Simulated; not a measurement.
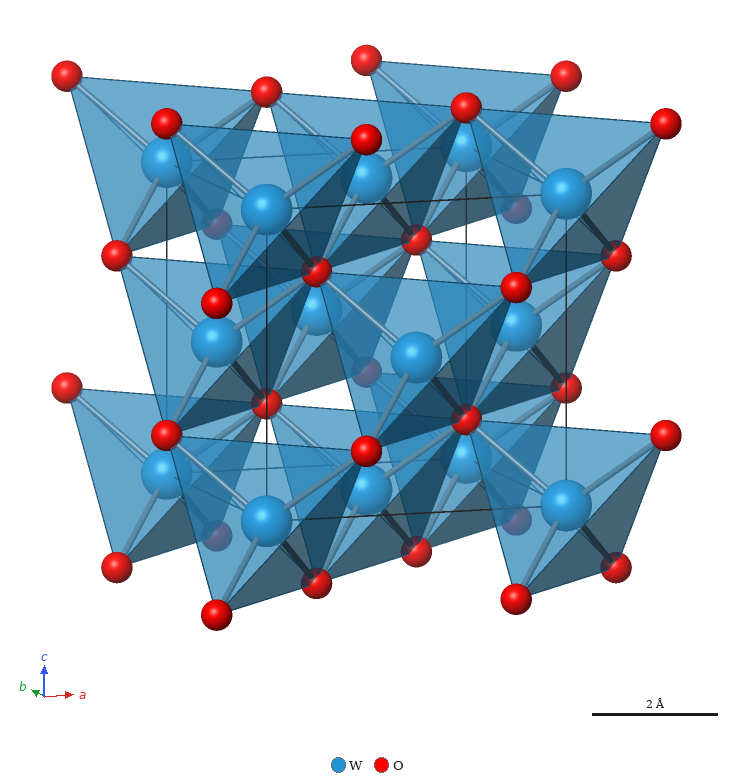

The structure (polyhedral view of the cell 4 times as large as that of the calculation, set on its symmetry axes, seen slightly off an axis; polyhedra are completed across the faces of the cell). An atom can appear more than once, as a periodic image.

**Single-point calculation, with input and output: WO (part 1 of 2)**

System: WO (F-43m, 2 atoms in the cell).
Method: DFT r2SCAN+U, scalar-relativistic, plane waves, PAW, Ueff = 6.2 eV on W d.

The structure was built on a prototype by a generator; it need not be a known phase. The run did not end well. It belongs to a series of runs on one base structure; here: volume fm: 1.18 V/V0.

Input:
```yaml
crystal:
  lattice:
    - [0.0, 2.5352151514, 2.5352151514]
    - [2.5352151514, 0.0, 2.5352151514]
    - [2.5352151514, 2.5352151514, 0.0]
  atoms:
    - { symbol: W, position: [0.0, 0.0, 0.0], spin: 1.0 }
    - { symbol: O, position: [0.25, 0.25, 0.25] }
basis:
  ecutwfc: 500
kpoints:
  mp_grid: { grid: [10, 10, 10] }
hamiltonian:
  xc: r2scan
  hubbard: { sites: [{ species: W, l: d, u_eff: 6.2 }] }
scf:
  occupations: { method: gaussian, width: 0.02 }
output:
  forces: true
  stress: true
  eigenvalues: true
  populations: true
magnetization:
  spin_polarized: true
```

Machine: 1 thread of Intel Xeon @ 2.50GHz (Skylake/Cascade Lake), 189 GiB of memory available, shared host.

Launched with:
```bash
dft run input.yaml --threads 1 --pin off --max-ram 2560MiB --backend cpu --events-out ev --progress --plain --runs-dir out
```

Output:
```
W: projections on atomic orbitals take those of the free atom [Kr 4d10 4f14] 5s2 5p6 5d4 6s2, of charge +0.00 (hamiltonian.pseudopotentials.projection_atoms); the dataset's partial waves leave at most 6.5e-5 of an orbital's norm unspanned inside its sphere
O: projections on atomic orbitals take those of the free atom [He] 2s2 2p4, of charge +0.00 (hamiltonian.pseudopotentials.projection_atoms); the dataset's partial waves leave at most 1.9e-8 of an orbital's norm unspanned inside its sphere
Engine: dft, x86_64-unknown-linux-gnu
Pseudopotentials: kind: paw
Pseudopotential: W, paw, valence charge 14, recommended cutoff 500 eV (meta_gga), W.paw
Pseudopotential: O, paw, valence charge 6, recommended cutoff 500 eV (meta_gga), O.paw
Functional definition: r2SCAN
  parameter k0 = 0.174
  parameter k1 = 0.065
  parameter a1 = 4.9479
  exchange = r2scan_x(k0 = k0, k1 = k1, a1 = a1)
  correlation = r2scan_c
Crystal: 2 atoms, lattice volume = 32.589 Å³
Basis set: ecut = 500 eV, 869 PW (Γ), exchange–correlation on 108×108×108 points (64 copies of the dense FFT grid, shifted against one another)
Bands: 15, of which v1, the nominal top of the filled ones, is band 10 counted from 1 (9 counted from 0)
Symmetry: 24 space group operations
Space group: F-43m (ITA 216), of the structure as read, at distance tolerance 3.2e-5 Å
Magnetic group: BNS 216.74 (UNI 1576), of the structure as read, at distance tolerance 3.2e-5 Å
k-points: 47 of 1000 (time reversal used)
Non-local potential: W, projectors of the file, l = 0: 3, l = 1: 2, l = 2: 2, l = 3: 1
Non-local potential: O, projectors of the file, l = 0: 2, l = 1: 2, l = 2: 1
PAW form: soft (Blöchl's): semilocal exchange-correlation on the pseudo side does not see the compensation charge
PAW frozen core: W, regenerated for the run's functional (the file was generated under x = pbe(κ = 0.804, μ = 0.2195149727645171), c = pbe(β = 0.06672455060314922))
PAW frozen core: O, regenerated for the run's functional (the file was generated under x = pbe(κ = 0.804, μ = 0.2195149727645171), c = pbe(β = 0.06672455060314922))
PAW one-centre angular grid: W, 590 points (default); XC on 160 Gauss nodes
PAW one-centre angular grid: O, 302 points (default); XC on 160 Gauss nodes
Initial density: superposition of atomic densities (chi_scale 0.1, normalization cell, long waves kept (reshape's long-wave potential 0.00 eV rms))
Starting moments: Σ|m| = 1 μB on 1 of 2 sites
Initial wavefunctions: pseudopotential atomic-orbital guess
Functional: x = r2scan, c = r2scan; τ floored in thin density (d = 2e-4 eV/Å³)
iter 1 solved again at ethr=1.57e-3 eV; its pass at ethr=3.10e-3 eV (dr2=3.14e-1 eV) is discarded
SCF iter   1: F=—  HF=-10955.185430 eV  |F-HF|=—  |Δ(HF+E_count)|=         —  Δρ=3.93e-2 (↑3.93e-2 ↓3.91e-2)  dr2=3.13e-1  dr2_τ=6.66e-2  dr2_m=3.44e-1  M=1.988 μB ∫|m|=2.007 μB  β_m=1.00  ethr=1.57e-3  ⟨swp⟩=1.0  Hψ=8853  notcnv=0
preconditioner: auto → none  [insulator: Δε(μ)=0.059 eV  Ē_g=8.136 eV  σ=0.020 eV  W_gap=0.96  n_scr=14 (ndim 8)  ℏωp=20.6 eV  f_vac=0.000  D(μ)=0.04/eV (n_scr^D=0)  ε∞_Penn≈7.4]
SCF iter   2: F=—  HF=-10956.942961 eV  |F-HF|=—  |Δ(HF+E_count)|=    1.76e0  Δρ=2.11e-2 (↑2.11e-2 ↓1.58e-2)  dr2=1.28e-1  dr2_τ=5.66e-3  dr2_m=2.97e-2  M=2.000 μB ∫|m|=2.142 μB  β_m=1.00  ethr=1.56e-3  ⟨swp⟩=3.0  Hψ=3115  notcnv=0  defer=2  κ⁻¹=1.0e0(r=1)
SCF iter   3: F=—  HF=-10957.569760 eV  |F-HF|=—  |Δ(HF+E_count)|=   6.27e-1  Δρ=1.13e-2 (↑1.13e-2 ↓8.09e-3)  dr2=3.74e-2  dr2_τ=1.76e-3  dr2_m=3.17e-3  M=2.000 μB ∫|m|=2.189 μB  β_m=1.00  ethr=6.40e-4  ⟨swp⟩=3.0  Hψ=3333  notcnv=0  defer=44  κ⁻¹=9.0e-2(r=2)
SCF iter   4: F=—  HF=-10957.882738 eV  |F-HF|=—  |Δ(HF+E_count)|=   3.13e-1  Δρ=3.73e-3 (↑3.73e-3 ↓3.01e-3)  dr2=1.17e-2  dr2_τ=2.37e-4  dr2_m=3.06e-4  M=2.000 μB ∫|m|=2.194 μB  β_m=0.30  ethr=1.87e-4  ⟨swp⟩=2.6  Hψ=2812  notcnv=0  defer=53  κ⁻¹=1.2e-2(r=3)
SCF iter   5: F=—  HF=-10958.034459 eV  |F-HF|=—  |Δ(HF+E_count)|=   1.52e-1  Δρ=1.70e-3 (↑1.70e-3 ↓1.04e-3)  dr2=9.20e-4  dr2_τ=4.54e-5  dr2_m=2.92e-4  M=2.000 μB ∫|m|=2.192 μB  β_m=1.00  ethr=5.87e-5  ⟨swp⟩=2.2  Hψ=2295  notcnv=0  defer=55  κ⁻¹=5.5e-4(r=4)
SCF iter   6: F=—  HF=-10958.113025 eV  |F-HF|=—  |Δ(HF+E_count)|=   7.86e-2  Δρ=1.23e-3 (↑1.23e-3 ↓5.34e-4)  dr2=6.81e-4  dr2_τ=8.20e-6  dr2_m=6.11e-5  M=2.000 μB ∫|m|=2.187 μB  β_m=0.30  ethr=4.60e-6  ⟨swp⟩=2.8  Hψ=2861  notcnv=0  defer=55  κ⁻¹=4.4e-5(r=5)
SCF iter   7: F=—  HF=-10958.153744 eV  |F-HF|=—  |Δ(HF+E_count)|=   4.07e-2  Δρ=1.01e-3 (↑5.07e-4 ↓1.01e-3)  dr2=5.49e-4  dr2_τ=2.23e-5  dr2_m=7.04e-5  M=2.000 μB ∫|m|=2.184 μB  β_m=0.30  ethr=3.41e-6  ⟨swp⟩=2.2  Hψ=2561  notcnv=0  defer=55  κ⁻¹=2.3e-5(r=6)
SCF iter   8: F=—  HF=-10958.174595 eV  |F-HF|=—  |Δ(HF+E_count)|=   2.09e-2  Δρ=1.10e-3 (↑1.10e-3 ↓3.49e-4)  dr2=3.49e-4  dr2_τ=2.31e-5  dr2_m=1.23e-4  M=2.000 μB ∫|m|=2.178 μB  β_m=0.30  ethr=2.75e-6  ⟨swp⟩=2.2  Hψ=2426  notcnv=0  defer=54  κ⁻¹=3.1e-7(r=7)
SCF iter   9: F=—  HF=-10958.185570 eV  |F-HF|=—  |Δ(HF+E_count)|=   1.10e-2  Δρ=1.10e-3 (↑1.10e-3 ↓3.33e-4)  dr2=3.04e-4  dr2_τ=4.38e-6  dr2_m=1.33e-4  M=2.000 μB ∫|m|=2.173 μB  β_m=0.30  ethr=1.74e-6  ⟨swp⟩=1.4  Hψ=1636  notcnv=0  defer=54  κ⁻¹=6.0e-8(r=8)
SCF iter  10: F=—  HF=-10958.191313 eV  |F-HF|=—  |Δ(HF+E_count)|=   5.74e-3  Δρ=1.07e-3 (↑1.07e-3 ↓3.26e-4)  dr2=2.52e-4  dr2_τ=3.95e-6  dr2_m=1.32e-4  M=2.000 μB ∫|m|=2.169 μB  β_m=0.30  ethr=1.52e-6  ⟨swp⟩=1.4  Hψ=1482  notcnv=0  defer=54  κ⁻¹=3.9e-8(r=8)
SCF iter  11: F=—  HF=-10958.194398 eV  |F-HF|=—  |Δ(HF+E_count)|=   3.08e-3  Δρ=1.18e-3 (↑1.18e-3 ↓2.44e-4)  dr2=4.20e-4  dr2_τ=4.69e-6  dr2_m=1.29e-4  M=2.000 μB ∫|m|=2.164 μB  β_m=0.30  ethr=1.26e-6  ⟨swp⟩=1.2  Hψ=1396  notcnv=0  defer=54  κ⁻¹=4.8e-8(r=8)
SCF iter  12: F=—  HF=-10958.196077 eV  |F-HF|=—  |Δ(HF+E_count)|=   1.68e-3  Δρ=1.25e-3 (↑1.25e-3 ↓1.94e-4)  dr2=5.67e-4  dr2_τ=4.72e-6  dr2_m=1.21e-4  M=2.000 μB ∫|m|=2.160 μB  β_m=0.30  ethr=1.26e-6  ⟨swp⟩=1.1  Hψ=1430  notcnv=0  defer=54  κ⁻¹=4.9e-8(r=8)
SCF iter  13: F=—  HF=-10958.197047 eV  |F-HF|=—  |Δ(HF+E_count)|=   9.70e-4  Δρ=1.36e-3 (↑1.36e-3 ↓2.45e-4)  dr2=8.56e-4  dr2_τ=5.66e-6  dr2_m=1.11e-4  M=2.000 μB ∫|m|=2.157 μB  β_m=0.30  ethr=1.26e-6  ⟨swp⟩=1.0  Hψ=1417  notcnv=0  defer=54  κ⁻¹=7.4e-8(r=8)
SCF iter  14: F=—  HF=-10958.198190 eV  |F-HF|=—  |Δ(HF+E_count)|=   1.14e-3  Δρ=2.22e-3 (↑2.22e-3 ↓9.99e-4)  dr2=3.72e-3  dr2_τ=2.55e-5  dr2_m=1.21e-4  M=2.000 μB ∫|m|=2.152 μB  β_m=0.30  ethr=1.26e-6  ⟨swp⟩=2.2  Hψ=2077  notcnv=0  defer=54  κ⁻¹=5.5e-9(r=8)
SCF iter  15: F=—  HF=-10958.199127 eV  |F-HF|=—  |Δ(HF+E_count)|=   9.37e-4  Δρ=2.74e-3 (↑2.74e-3 ↓1.53e-3)  dr2=6.61e-3  dr2_τ=2.98e-5  dr2_m=1.16e-4  M=2.000 μB ∫|m|=2.148 μB  β_m=0.30  ethr=1.26e-6  ⟨swp⟩=2.0  Hψ=1787  notcnv=0  defer=54  κ⁻¹=2.4e-8(r=8)
SCF iter  16: F=—  HF=-10958.198296 eV  |F-HF|=—  |Δ(HF+E_count)|=   8.31e-4  Δρ=1.67e-3 (↑1.67e-3 ↓7.29e-4)  dr2=2.08e-3  dr2_τ=1.89e-5  dr2_m=7.04e-5  M=2.000 μB ∫|m|=2.146 μB  β_m=1.20  ethr=1.26e-6  ⟨swp⟩=2.1  Hψ=2350  notcnv=0  defer=54
Mixer restart at iter 16: flushing history
spin-set hold released at iteration 16 (site moments' squared step at or under half its running peak, from the soft ceiling on): the magnetisation degrees of freedom join the quasi-Newton model from the next iteration; the mixer history was flushed
SCF iter  17: F=—  HF=-10958.198005 eV  |F-HF|=—  |Δ(HF+E_count)|=   2.91e-4  Δρ=4.01e-4 (↑2.98e-4 ↓4.01e-4)  dr2=6.97e-5  dr2_τ=2.76e-5  dr2_m=2.83e-6  M=2.000 μB ∫|m|=2.142 μB  β_m=1.20  ethr=1.26e-6  ⟨swp⟩=2.5  Hψ=2845  notcnv=0  defer=54  κ⁻¹=1.0e0(r=1)
SCF iter  18: F=—  HF=-10958.198062 eV  |F-HF|=—  |Δ(HF+E_count)|=   5.67e-5  Δρ=1.88e-4 (↑1.85e-4 ↓1.88e-4)  dr2=1.32e-5  dr2_τ=6.41e-7  dr2_m=1.94e-6  M=2.000 μB ∫|m|=2.140 μB  β_m=1.20  ethr=3.48e-7  ⟨swp⟩=2.1  Hψ=1846  notcnv=0  defer=54  κ⁻¹=1.3e-2(r=2)
SCF iter  19: F=—  HF=-10958.198133 eV  |F-HF|=—  |Δ(HF+E_count)|=   7.06e-5  Δρ=8.52e-5 (↑8.52e-5 ↓7.95e-5)  dr2=2.15e-6  dr2_τ=1.17e-7  dr2_m=4.24e-7  M=2.000 μB ∫|m|=2.137 μB  β_m=1.20  ethr=6.60e-8  ⟨swp⟩=2.0  Hψ=1843  notcnv=0  defer=54  κ⁻¹=3.2e-3(r=3)
SCF iter  20: F=—  HF=-10958.198180 eV  |F-HF|=—  |Δ(HF+E_count)|=   4.70e-5  Δρ=3.44e-5 (↑3.44e-5 ↓2.80e-5)  dr2=5.92e-7  dr2_τ=2.38e-8  dr2_m=7.39e-8  M=2.000 μB ∫|m|=2.134 μB  β_m=1.20  ethr=1.08e-8  ⟨swp⟩=2.6  Hψ=2493  notcnv=0  defer=54  κ⁻¹=2.2e-4(r=4)
SCF iter  21: F=—  HF=-10958.198186 eV  |F-HF|=—  |Δ(HF+E_count)|=   6.80e-6  Δρ=1.96e-5 (↑1.96e-5 ↓1.86e-5)  dr2=9.34e-8  dr2_τ=1.26e-8  dr2_m=4.51e-8  M=2.000 μB ∫|m|=2.132 μB  β_m=1.20  ethr=5.00e-10  ⟨swp⟩=5.5  Hψ=6281  notcnv=0  κ⁻¹=3.6e-5(r=5)
SCF iter  22: F=—  HF=-10958.198188 eV  |F-HF|=—  |Δ(HF+E_count)|=   1.99e-6  Δρ=7.21e-6 (↑7.21e-6 ↓5.87e-6)  dr2=3.37e-8  dr2_τ=1.02e-9  dr2_m=4.80e-9  M=2.000 μB ∫|m|=2.131 μB  β_m=1.20  ethr=4.67e-10  ⟨swp⟩=5.9  Hψ=6258  notcnv=0  κ⁻¹=1.4e-5(r=6)
SCF iter  23: F=-10958.198189 eV  HF=-10958.198189 eV  |F-HF|=1.95e-8  |Δ(HF+E_count)|=   3.20e-7  Δρ=2.46e-6 (↑2.46e-6 ↓2.42e-6)  dr2=4.06e-9  dr2_τ=1.38e-10  dr2_m=3.17e-10  M=2.000 μB ∫|m|=2.131 μB  ethr=1.68e-10  ⟨swp⟩=5.3  Hψ=5487  notcnv=0
SCF 1 converged in 23 iterations: F = -10958.198189 eV  dr2 = 4.06e-9
  greatest PAW one-centre occupation: 0.999 electrons in one spin orbital (limit 2), on the W atom at site 0 (counted from 0), in its partial waves of l = 0
Symmetry: 6 space group operations
```

Timing: the r2SCAN+U single point behind this (2 atoms in its input) was stopped at its time limit after 9.5 min of wall time on one thread of Intel Xeon at 2.5 GHz (Skylake/Cascade Lake). The machine was shared with other jobs. The program was a development build.
